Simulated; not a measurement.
# Quasiparticle gap of Si2WN4 (MoSi2N4 type monolayer), part 2 of 3

Wanted: the fundamental gap of Si2WN4 (MoSi2N4 type monolayer) with a many-body correction, and what it costs.

PBEsol, then G0W0 on it, plane waves, PAW. Known limits of the many-body steps: not at the basis limit; coarse mesh for a sheet; no spin-orbit coupling.

So far: Starting point; Relaxation.

**3. Bands along the symmetry lines**

Levels along a band path, at the cheap level, show where the edges lie and whether the meshes to come will hold them.

This step: DFT, PBEsol, plane waves, PAW; PAW set soft_1.

The cell differs from the one that the last finished run ended in (c 41.200 → 37.100 Å).

input.yaml

```yaml
crystal:
  lattice:
    - [2.8833109625, 0.0, 0.0]
    - [-1.4416554812, 2.4970205405, 0.0]
    - [0.0, 0.0, 37.1]
  atoms:
    - { symbol: W, position: [0.0, 0.0, 0.5] }
    - { symbol: "N", position: [0.3333333333, 0.6666666667, 0.5334937754] }
    - { symbol: "N", position: [0.3333333333, 0.6666666667, 0.4665062246] }
    - { symbol: Si, position: [0.3333333333, 0.6666666667, 0.5802640851] }
    - { symbol: Si, position: [0.3333333333, 0.6666666667, 0.4197359149] }
    - { symbol: "N", position: [0.6666666667, 0.3333333333, 0.5939483431] }
    - { symbol: "N", position: [0.6666666667, 0.3333333333, 0.4060516569] }
  periodic: [true, true, false]
kpoints:
  mp_grid: { grid: [9, 9, 1] }
  band_path:
    path:
      - [0, 0, 0]
      - [0.5, 0, 0]
      - [0.3333333333333, 0.3333333333333, 0]
      - [0, 0, 0]
    npoints: 10
hamiltonian:
  xc: pbesol
  pseudopotentials: { kind: paw, paw: { folder: soft_1 }, xc_functional: pbe }
scf:
  occupations: { method: fermi_dirac, width: 0.02 }
  n_extra_bands: 6
output:
  eigenvalues: true
  forces: true
  stress: true
  write_density: true
  write_potential: true
  elf: true
  volumetric_format: npy
```

Command:

```sh
$ dft run input.yaml --threads 2 --pin off --max-ram 92160MiB --backend cuda --events-out ev --progress --plain --runs-dir out --devices 1 --max-vram 13GiB
```

Numbers of over 12 decimals in the logs are rounded to 6 here.

The program printed:

```text
[...]
GPUs: using 1 of 1 available (devices: 1).
[...]
GPU FFT provider: cuFFT
GPU libraries: cuBLAS 13.8.2, cuFFT 12.4.0, cuSOLVER 12.3.4
Crystal: 7 atoms, lattice volume = 267.108 Å³
Basis set: ecut = 420 eV, 5223 PW (Γ), exchange–correlation on 40×40×500 points (8 copies of the dense FFT grid, shifted against one another)
Bands: 27, of which v1, the nominal top of the filled ones, is band 21 counted from 1 (20 counted from 0)
Symmetry: 12 space group operations
[...]
k-points: 12 of 81 (time reversal used)
[...]
GPU buffer pool allocated for 100000 grid points (all kernels)
[...]
SCF iter   1: F=—  HF=-13029.084646 eV  |F-HF|=—  |Δ(HF+E_count)|=         —  Δρ=9.04e-2  dr2=2.38e1  ethr=3.10e-3  ⟨swp⟩=15.5  Hψ=3098  notcnv=0
[...]
SCF iter  10: F=-13022.073616 eV  HF=-13022.073616 eV  |F-HF|=1.00e-8  |Δ(HF+E_count)|=   6.73e-8  Δρ=3.43e-6  dr2=2.71e-8  ethr=2.38e-10  ⟨swp⟩=30.2  Hψ=5075  notcnv=0
SCF 1 converged in 10 iterations: F = -13022.073616 eV  dr2 = 2.71e-8
[...]
NSCF: frozen V_eff on 31 k-points, pencils in batches of 32, up to order 120
[...]
SCF converged after 10 iterations
Free energy (F): -13022.073616 eV
[...]
Internal energy: -13022.073616 eV  (E = F + TS)
E sigma→0 (E₀):  -13022.073616 eV
Fermi energy:    -4.140623 eV
[...]
--- Forces (eV/Å), atoms counted from 1 ---
  atom   1  W      0.00000000     0.00000000     0.00000000
  atom   2  N      0.00000000    -0.00000000     0.01980550
  atom   3  N      0.00000000    -0.00000000    -0.01980550
  atom   4  Si     0.00000000    -0.00000000     0.08381616
  atom   5  Si     0.00000000    -0.00000000    -0.08381616
  atom   6  N      0.00000000     0.00000000     0.03720853
  atom   7  N     -0.00000000     0.00000000    -0.03720853
  max |Σ_I F_I| component: 4.39e-16 eV/Å
--- 2D stress c σ (N/m, compression-positive) ---
        3.303405      -0.000000       0.000000
       -0.000000       3.303405       0.000000
        0.000000       0.000000       0.000000
  P = ½ c Tr σ = 3.3034 N/m
--- Band table (eV; the first three rows and the last of 12) ---
  k-point 0: bands = [... 17 lower, -8.0480, -8.0480, -7.8795, -5.1797, -2.2184, -2.2184, -1.5496 (-1.5496°), -1.5496 (-1.5496°), ... 2 higher]
  k-point 1: bands = [... 17 lower, -8.3331, -8.2931, -7.6906, -5.4739, -2.4255, -2.2156, -1.7120, -1.1843 (-1.1843°), ... 2 higher]
  k-point 2: bands = [... 17 lower, -8.8167, -8.6903, -7.7975, -6.2933, -2.2521, -2.1170, -1.5269, -0.4052, ... 2 higher]
  k-point 11: bands = [... 17 lower, -8.7035, -8.0503, -7.7521, -5.5258, -3.0877, -0.3877, -0.2161, 0.0349, ... 2 higher]
  ° read free of the cell's end (the report's vacuum.weakly_bound_levels)
```

Wall time 9.7 s (1 × NVIDIA H100 80GB HBM3 (shared by 6 runs) with 2 threads of AMD EPYC 7R13 (Zen 3), shared host); peak memory 0.99 GiB; 8.4 s of CPU time.

Reading the cycles: dr2 is the Hartree energy of the density residual (eV), the measure of convergence; HF is the Harris–Foulkes estimate of the energy, which meets the free energy F at convergence.

This step gave:

```yaml
filled_bands: 21
gap: 2.092 eV
valence_top_at: Γ
conduction_bottom_at: K
least_direct_gap: 2.438 eV
cell_height: 37.1 Å
thickness_between_outer_atoms: 6.971 Å
ionisation_potential_top_face: 5.180 eV
electron_affinity_top_face: 3.088 eV
```

The gap is indirect, with the least direct gap 0.35 eV higher.

The electronic bands at the labelled points (eV, zero at the top of the highest nominally filled band):

| point | band 18 | band 19 | band 20 | band 21 | band 22 | band 23 | band 24 | band 25 |
| --- | --- | --- | --- | --- | --- | --- | --- | --- |
| Γ | -2.87 | -2.87 | -2.70 | 0.00 | 2.96 | 2.96 | 3.63 | 3.63 |
| M | -3.12 | -2.38 | -2.26 | -1.33 | 2.15 | 2.68 | 4.17 | 4.22 |
| K | -3.52 | -2.87 | -2.57 | -0.35 | 2.09 | 4.79 | 4.96 | 5.21 |
| Γ | -2.87 | -2.87 | -2.70 | 0.00 | 2.96 | 2.96 | 3.63 | 3.63 |

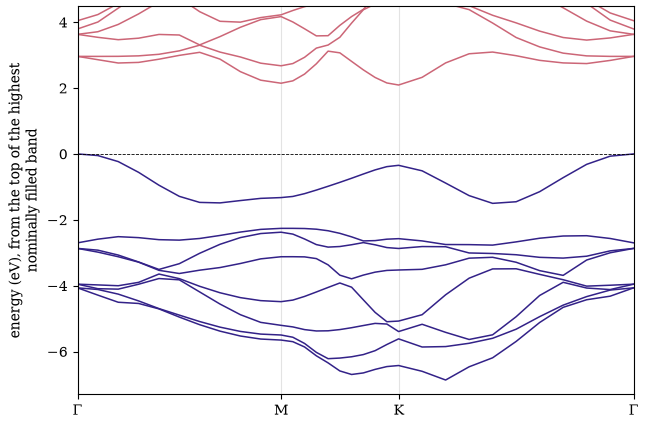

Electronic bands along the path; lines of filled and empty bands in two colours.

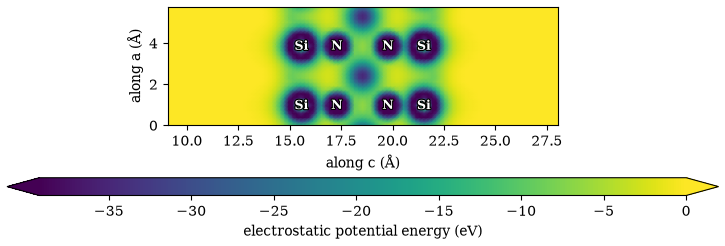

Electrostatic potential energy in the ca plane at fractional y = 0.667, with atoms of N and Si within 0.2 Å of it. With pseudopotentials it is smooth inside the atoms' cores, unlike the true potential. The far vacuum is left out of the map.

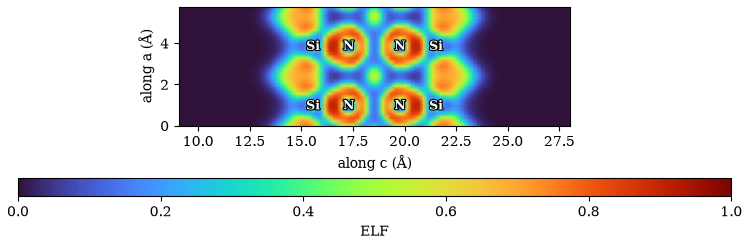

ELF in the ca plane at fractional y = 0.667, with atoms of N and Si within 0.2 Å of it. It is the smooth field of the valence electrons, not physical close to the nuclei. The far vacuum is left out of the map.

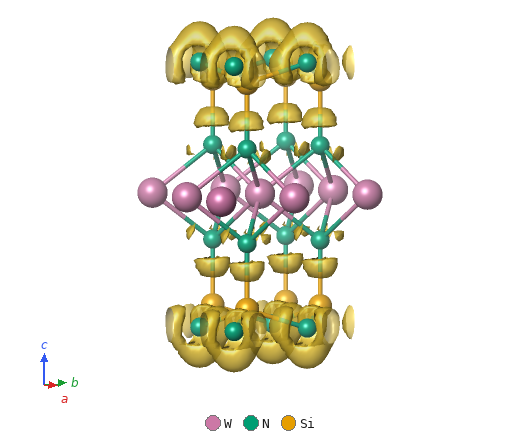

Surface of ELF = 0.82. 2×2×1 cells are drawn. Bonds to atoms that aren't drawn are left out.

**4. G0W0 on the 9×9×1 mesh**

Now the one-shot GW correction: screening in the RPA, then the self-energy of the levels asked for. This step takes PAW set soft_1 files.

This step: G0W0 on PBEsol, plane waves, PAW; PAW set soft_1.

input.yaml, the sections that differ from step 3:

```yaml
kpoints:
  mp_grid: { grid: [9, 9, 1] }
scf:
  occupations: { method: fixed }
  convergence: { dr2_threshold: 1.0e-10 }
gw:
  n_empty_bands: 317
  ecut_chi: 65.0
  qp_bands: [v2, c2]
  qp_kpoints: band_edges
  screening: { model: contour_deformation }
# crystal, hamiltonian: as in step 3
# output: removed
```

The program printed:

```text
GPUs: using 1 of 1 available (devices: 1).
[...]
GPU FFT provider: cuFFT
GPU libraries: cuBLAS 13.8.2, cuFFT 12.4.0, cuSOLVER 12.3.4
Crystal: 7 atoms, lattice volume = 267.108 Å³
Basis set: ecut = 420 eV, 5223 PW (Γ)
Bands: 28, of which v1, the nominal top of the filled ones, is band 21 counted from 1 (20 counted from 0)
Symmetry: 12 space group operations
[...]
k-points: 12 of 81 (time reversal used)
[...]
GPU buffer pool allocated for 100000 grid points (all kernels)
[...]
SCF iter   1: F=—  HF=-13029.083981 eV  |F-HF|=—  |Δ(HF+E_count)|=         —  Δρ=9.04e-2  dr2=2.38e1  ethr=3.10e-3  ⟨swp⟩=8.1  Hψ=2329  notcnv=0  defer=54
[...]
SCF iter  13: F=-13022.073600 eV  HF=-13022.073600 eV  |F-HF|=2.91e-11  |Δ(HF+E_count)|=  5.28e-11  Δρ=6.35e-8  dr2=1.05e-11  ethr=1.00e-12  ⟨swp⟩=4.0  Hψ=791  notcnv=0
SCF 1 converged in 13 iterations: F = -13022.073600 eV  dr2 = 1.05e-11
[...]
the band table was solved once the SCF had ended and its energy, with any forces and stress, was formed, with the checks that follow a solve (2456 applications of the Hamiltonian). They found nothing against the state; the energy, forces and stress were not computed again (output.eigenvalues in the input reference)
[...]
NSCF: frozen V_eff on 12 k-points
G₀W₀ screening: q 1/12
[... further progress lines ...]
[...]
SCF converged after 13 iterations
Free energy (F): -13022.073600 eV
[...]
Internal energy: -13022.073600 eV  (E = F + TS)
E sigma→0 (E₀):  -13022.073600 eV
Fermi energy:    -5.179581 eV
[...]
--- Band table (eV; the first three rows and the last of 12) ---
  k-point 0: bands = [... 17 lower, -8.0479, -8.0479, -7.8794, -5.1796, -2.2183, -2.2183, -1.5495 (-1.5495°), -1.5495 (-1.5495°), ... 3 higher]
  k-point 1: bands = [... 17 lower, -8.3330, -8.2930, -7.6906, -5.4739, -2.4254, -2.2155, -1.7118, -1.1842 (-1.1842°), ... 3 higher]
  k-point 2: bands = [... 17 lower, -8.8166, -8.6903, -7.7974, -6.2932, -2.2519, -2.1170, -1.5268, -0.4051 (-0.4051°), ... 3 higher]
  k-point 11: bands = [... 17 lower, -8.7035, -8.0500, -7.7519, -5.5257, -3.0876, -0.3876, -0.2159, 0.0351, ... 3 higher]
  ° read free of the cell's end (the report's vacuum.weakly_bound_levels)
--- G₀W₀: contour deformation, 6 samples at zero and on the imaginary axis and 2 off it, 81 q-points, 317 empty bands' worth ---
  eigenvalues of the whole cell's RPA ε∞ on this k-mesh (on a slab, of 1 + 4πα/V) = 1.2049, 2.9434, 2.9434; static W/v taken at q = 0 is 0.519294
  bands read: the sum over 338 bands ends inside a degenerate multiplet in 1 slot, whose members it reads at an even weight; the widest, k=0: bands 338 to 339 (counted from 1) at 1/2 each
  gw.qp_kpoints: band_edges: 9 of 12 stored k-points solved, in 1 pass; an edge of the gap read off the rows below is read off those points alone
    valence top: of the k-points left out ik 7 came nearest to being solved in a further pass, in band 21 (counted from 1, as in the quasiparticle table): it holds the edge there only if its correction is more favourable than any solved in that band by at least 1.288 eV; those differ by 0.224 eV
    conduction bottom: of the k-points left out ik 6 came nearest to being solved in a further pass, in band 22 (counted from 1, as in the quasiparticle table): it holds the edge there only if its correction is more favourable than any solved in that band by at least 0.919 eV; those differ by 0.140 eV
    ik  band        ε_KS         Σx   Σc(E_QP)       V_xc       Z   E_QP_lin       E_QP  E_QP is
     0    20     -7.8794   -21.2294     3.5256   -17.2640  0.7696    -8.3226    -8.3192  root
     0    21     -5.1796   -20.6258     1.0818   -19.5893  0.7808    -5.1342    -5.1342  root
     0    22     -2.2183   -15.1950    -3.6559   -19.9924  0.7739    -1.0531    -1.0769  root
     0    23     -2.2183   -15.1950    -3.6559   -19.9924  0.7739    -1.0531    -1.0769  root
     1    20     -7.6906   -21.7551     3.5109   -17.9210  0.7696    -8.0153    -8.0137  root
     1    21     -5.4739   -20.7607     1.3108   -19.4679  0.7782    -5.4559    -5.4559  root
     1    22     -2.4254   -14.0834    -3.6648   -18.8333  0.7835    -1.3204    -1.3403  root
     1    23     -2.2155   -15.3141    -3.6987   -20.1474  0.7744    -1.0574    -1.0809  root
     2    20     -7.7974   -21.5037     3.5427   -17.5551  0.7677    -8.2061    -8.2034  root
     2    21     -6.2932   -20.3722     1.5711   -18.7478  0.7728    -6.3465    -6.3465  root
     2    22     -2.2519   -14.1960    -3.7535   -19.0304  0.7822    -1.1501    -1.1709  root
     2    23     -2.1170   -15.6419    -3.8876   -20.6503  0.7750    -0.9728    -0.9962  root
     3    20     -7.6882   -21.3805     3.5507   -17.3430  0.7675    -8.1790    -8.1750  root
     3    21     -6.6763   -20.1029     1.7786   -18.1942  0.7723    -6.8066    -6.8063  root
     3    22     -2.1601    -9.1550    -4.2099   -14.4616  0.8024    -1.0432    -1.0634  root
     3    23     -2.0746   -12.0129    -4.0813   -17.1898  0.7891    -0.9569    -0.9789  root
     4    20     -7.4775   -21.5055     3.5876   -17.4004  0.7681    -7.9995    -7.9949  root
     4    21     -6.5345   -20.0831     1.8018   -18.1359  0.7767    -6.6803    -6.6800  root
     4    22     -2.9198    -8.3737    -4.0760   -13.4764  0.8092    -1.8770    -1.8932  root
     4    23     -2.4074    -8.2999    -4.1802   -13.5861  0.8061    -1.2817    -1.3015  root
     5    20     -7.6886   -21.9368     3.5250   -18.1150  0.7687    -7.9868    -7.9854  root
     5    21     -6.0472   -20.6186     1.5292   -19.0611  0.7742    -6.0754    -6.0754  root
     5    22     -2.3973   -14.5306    -3.6580   -19.2668  0.7822    -1.2992    -1.3190  root
     5    23     -2.0678   -15.3275    -3.8670   -20.3153  0.7747    -0.9230    -0.9470  root
     8    20     -7.4773   -21.6643     3.6191   -17.5344  0.7677    -7.9925    -7.9880  root
     8    21     -6.2392   -20.6275     1.7641   -18.7985  0.7769    -6.3041    -6.3041  root
     8    22     -2.3215    -8.7010    -4.1687   -13.9371  0.8036    -1.2352    -1.2541  root
     8    23     -1.8729    -9.6567    -4.2518   -15.0158  0.7958    -0.7428    -0.7656  root
    10    20     -7.8038   -21.5375     3.6644   -17.2910  0.7646    -8.3919    -8.3860  root
    10    21     -5.9660   -20.7792     1.4796   -19.3119  0.7773    -5.9536    -5.9536  root
    10    22     -2.4315   -16.9374    -3.5506   -21.5362  0.7758    -1.3643    -1.3833  root
    10    23     -0.8906    -9.4050    -4.5095   -15.0720  0.7877     0.2957     0.2669  root
    11    20     -7.7519   -21.1707     3.3946   -17.1715  0.7671    -8.3628    -8.3564  root
    11    21     -5.5257   -20.7381     1.1406   -19.6758  0.7809    -5.4474    -5.4473  root
    11    22     -3.0876   -16.7196    -3.1867   -20.9078  0.7826    -2.0717    -2.0861  root
    11    23     -0.3876   -15.0700    -4.8578   -21.0307  0.7589     0.7516     0.7152  root
```

Wall time 53 s (1 × NVIDIA H100 80GB HBM3 (shared by 6 runs) with 2 threads); peak memory 1.7 GiB; 82 s of CPU time.

This step gave:

```
bands summed                                 : 338
plane waves in the screening matrix          : 283
q-points in the mesh                         : 81
G0W0 gap on the mesh                         : 3.048 eV
k of the valence top                         : 0, 0, 0
k of the conduction bottom                   : 0.3333, 0.3333, 0
starting gap on the mesh                     : 2.092 eV
Z at the valence top                         : 0.7808
Z at the conduction bottom                   : 0.7826
least direct G0W0 gap on the computed points : 3.361 eV
```

The gap on the mesh goes from 2.09 eV to 3.05 eV, a correction of +0.96 eV. Between the two edge states, bare exchange in place of the xc potential would open the gap by 5.22 eV, and correlation takes back 4.27 eV.

Limits: finite bands, cutoff and mesh; coarse mesh for a sheet; no spin-orbit coupling. v1 is the top filled band, c1 the lowest empty one. The levels before and after the correction (eV, zero at the valence-band top of each column):

|  | conduction bottom | valence top |
| --- | --- | --- |
| Kohn-Sham | 2.09 | 0.00 |
| G0W0 | 3.05 | 0.00 |

|  | level | occupation | energy (eV) |
| --- | --- | --- | --- |
| Kohn-Sham | Γ v2 | 2 | -2.700 |
| Kohn-Sham | Γ v1 | 2 | 0.000 |
| Kohn-Sham | Γ c1-c2 | 0 | 2.961 |
| Kohn-Sham | (0.333 0.333 0) v2 | 2 | -2.572 |
| Kohn-Sham | (0.333 0.333 0) v1 | 2 | -0.346 |
| Kohn-Sham | (0.333 0.333 0) c1 | 0 | 2.092 |
| Kohn-Sham | (0.333 0.333 0) c2 | 0 | 4.792 |
| G0W0 | Γ v2 | 2 | -3.185 |
| G0W0 | Γ v1 | 2 | 0.000 |
| G0W0 | Γ c1-c2 | 0 | 4.057 |
| G0W0 | (0.333 0.333 0) v2 | 2 | -3.222 |
| G0W0 | (0.333 0.333 0) v1 | 2 | -0.313 |
| G0W0 | (0.333 0.333 0) c1 | 0 | 3.048 |
| G0W0 | (0.333 0.333 0) c2 | 0 | 5.849 |

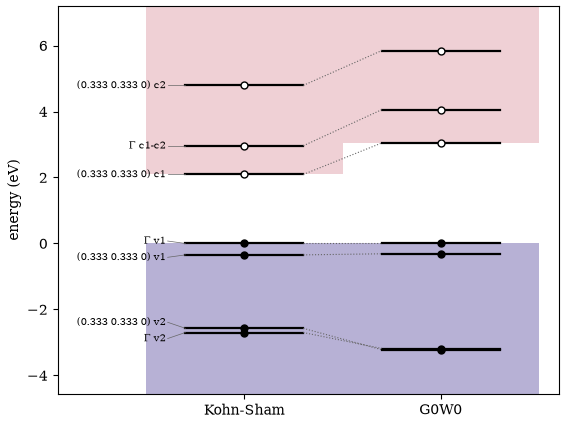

Levels before and after the correction. Shaded: valence and conduction bands. Filled marks are occupied levels, open marks empty ones.

(Part 2 of 3 ends here.)

[Paths, hosts, dates, memory and timing lines, banners, echoed tables and standing remarks are left out of the program output.]

[Logs are printed without paths, hosts, clocks, repeated set-up lines and the standing remarks that a program may print on its own settings, such as how far it seeks lower states.]

[Runs of the session that timed out or met a known fault of the program may be left out.]

[Cells called generated may have been cut or substituted from an entry of the Crystallography Open Database or the Materials Project.]

[Hosts, paths, dates, database ids (printed as entryN), source tags and the programs' standing remarks are cut or masked in the printed files.]
